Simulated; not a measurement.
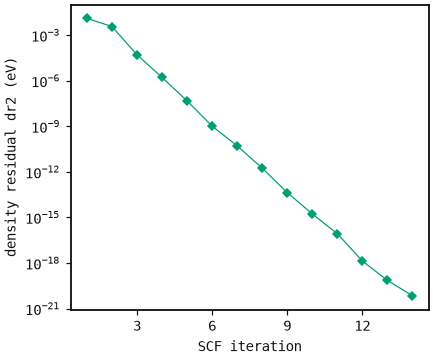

The plot shows the SCF iterations of a calculation: density residual dr2. The starting density is a sum of atomic densities corrected by a trained network.

MoW$_{3}$ (4 atoms in the cell), run with an electronic-structure code.

```
crystal:
  lattice:
    - [4.5399126025, 0.0, 0.0]
    - [0.0, 4.5399126025, 0.0]
    - [0.0, 0.0, 3.2080917804]
  atoms:
    - { symbol: Mo, position: [0.5, 0.5, 0.0] }
    - { symbol: W, position: [0.0, 0.0, 0.0] }
    - { symbol: W, position: [0.5, 0.0, 0.5] }
    - { symbol: W, position: [0.0, 0.5, 0.5] }
basis:
  ecutwfc: 420
kpoints:
  mp_grid: { grid: [10, 10, 14] }
hamiltonian:
  xc: pbe
scf:
  occupations: { method: gaussian, width: 0.1 }
  convergence: { dr2_threshold: 1.0e-20 }
  max_iter: 75
output:
  forces: true
  eigenvalues: true
  stress: true
```

Run as:
```bash
dft run input.yaml --threads 1 --pin off --max-ram 2560MiB --backend cpu --events-out ev --progress --plain --runs-dir out
```

### How did this run end?

Converged, in 14 iterations. The residual falls at every step.

### Read the residual at the first and at the last step drawn.

It starts near 0.01 and ends near 7 × 10⁻²¹ eV.

### Is anything amiss with this input?

The input holds an odd setting (a threshold meant to be out of reach), but it does no harm here.

The run behind this (4 atoms in its input) needed 44 s on one thread of Intel Xeon at 2.5 GHz (Skylake/Cascade Lake), with a peak memory of 0.55 GiB. The host was shared, so the time is rough. The program was a development build.
